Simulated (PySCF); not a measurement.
C₂H₈BF₂NSi: NMR shielding calculation

C₂H₈BF₂NSi, computed with GIAO B97-D/pcSseg-1 NMR shielding, non-relativistic, gas phase (PySCF 2.14.0).

The run did not end well. The geometry comes from this level: GFN2-xTB.

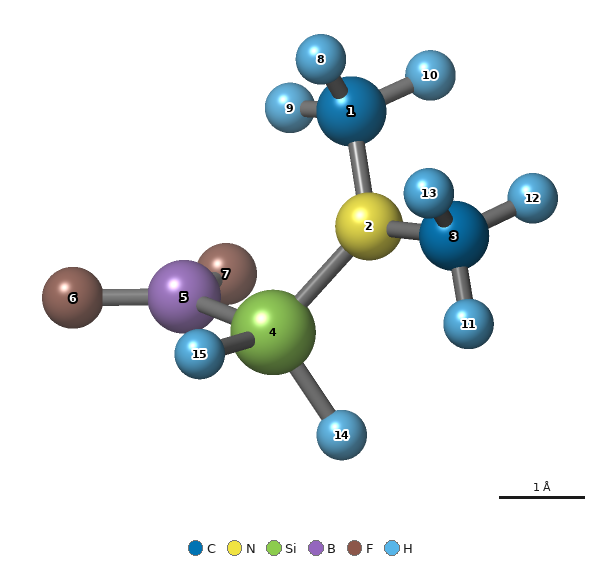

The input geometry (ball-and-stick view, seen at a tilt; atoms are numbered from 1 in the order of the input). Bond lengths as drawn: B–F 1.32 Å, B–Si 1.98 Å, C–H 1.09 to 1.10 Å, C–N 1.44 Å, H–Si 1.47 to 1.48 Å and N–Si 1.72 Å.

**The input**
```
{"job": {"kind": "nmr", "xc": "B97-D", "basis": "pcSseg-1", "pop": true, "scf": {"conv": 0.001, "diis": false, "max_cycle": 83}}, "charge": 0, "multiplicity": 1}
C     -0.565748     0.920459     1.040247
N     -0.473532    -0.209504     0.145773
C     -1.747258    -0.857173    -0.047008
Si     0.808483    -0.436296    -0.980637
B      2.436446     0.422816    -0.257233
F      3.176368     1.273556    -0.948290
F      2.959911     0.189603     0.933473
H     -1.225688     1.700483     0.642425
H      0.419938     1.352020     1.203269
H     -0.968687     0.595567     2.004059
H     -1.613107    -1.736837    -0.668200
H     -2.161663    -1.162650     0.917245
H     -2.469076    -0.193623    -0.535988
H      0.920152    -1.899538    -1.124592
H      0.499046     0.049106    -2.346456
```

The first line tells a small driver script what to run in PySCF; the rest is the geometry in Å.

Run on 1 CPU thread, shared host.

Run as:
```bash
OMP_NUM_THREADS=1 python <driver script> task.json out
```

**Log**
```
final grid: 122728 points
cycle   1  E = -649.5254133293  dE =  5.507e-01  |g| = 8.238e-01  |ddm| = 3.415e+00
cycle   2  E = -649.1655109258  dE =  3.599e-01  |g| = 1.622e+00  |ddm| = 2.108e+00
cycle   3  E = -648.3060646537  dE =  8.594e-01  |g| = 2.783e+00  |ddm| = 3.024e+00
cycle   4  E = -641.6363195211  dE =  6.670e+00  |g| = 5.691e+00  |ddm| = 1.326e+01
cycle   5  E = -624.1623999387  dE =  1.747e+01  |g| = 9.832e+00  |ddm| = 1.447e+01
cycle   6  E = -560.5400391452  dE =  6.362e+01  |g| = 1.174e+01  |ddm| = 1.275e+02
cycle   7  E = -304.4476115157  dE =  2.561e+02  |g| = 2.233e+01  |ddm| = 1.301e+02
cycle   8  E = -293.7878681228  dE =  1.066e+01  |g| = 2.609e+01  |ddm| = 3.286e+01
cycle   9  E = -202.7619758281  dE =  9.103e+01  |g| = 2.564e+01  |ddm| = 3.261e+01
cycle  10  E = -277.8643541577  dE = -7.510e+01  |g| = 2.554e+01  |ddm| = 3.039e+01
[... 63 cycles left out ...]
cycle  74  E = -277.4838791357  dE = -7.830e+01  |g| = 2.544e+01  |ddm| = 2.934e+01
cycle  75  E = -199.1883656622  dE =  7.830e+01  |g| = 2.589e+01  |ddm| = 2.934e+01
cycle  76  E = -277.4838791358  dE = -7.830e+01  |g| = 2.544e+01  |ddm| = 2.934e+01
cycle  77  E = -199.1883656622  dE =  7.830e+01  |g| = 2.589e+01  |ddm| = 2.934e+01
cycle  78  E = -277.4838791357  dE = -7.830e+01  |g| = 2.544e+01  |ddm| = 2.934e+01
cycle  79  E = -199.1883656622  dE =  7.830e+01  |g| = 2.589e+01  |ddm| = 2.934e+01
cycle  80  E = -277.4838791358  dE = -7.830e+01  |g| = 2.544e+01  |ddm| = 2.934e+01
cycle  81  E = -199.1883656623  dE =  7.830e+01  |g| = 2.589e+01  |ddm| = 2.934e+01
cycle  82  E = -277.4838791358  dE = -7.830e+01  |g| = 2.544e+01  |ddm| = 2.934e+01
cycle  83  E = -199.1883656623  dE =  7.830e+01  |g| = 2.589e+01  |ddm| = 2.934e+01
SCF not converged, last energy = -199.1883656623
```

**What the run reported**

| quantity | value |
| --- | --- |
| outcome | not converged |
| total energy | −199.188366 hartree |
| HOMO | −115.17 eV |
| LUMO | −114.38 eV |
| dipole moment | 533.55 D |
| wall time | 88 s |
| peak memory | 0.5 GiB |

**Diagnosis**

Some settings of this run were drawn to be unusual or wrong. The run did not converge. At least one of its steps failed, so the values that rest on that step are not results.

Hardware: one thread of Arm Neoverse V2. The machine was shared with other jobs.
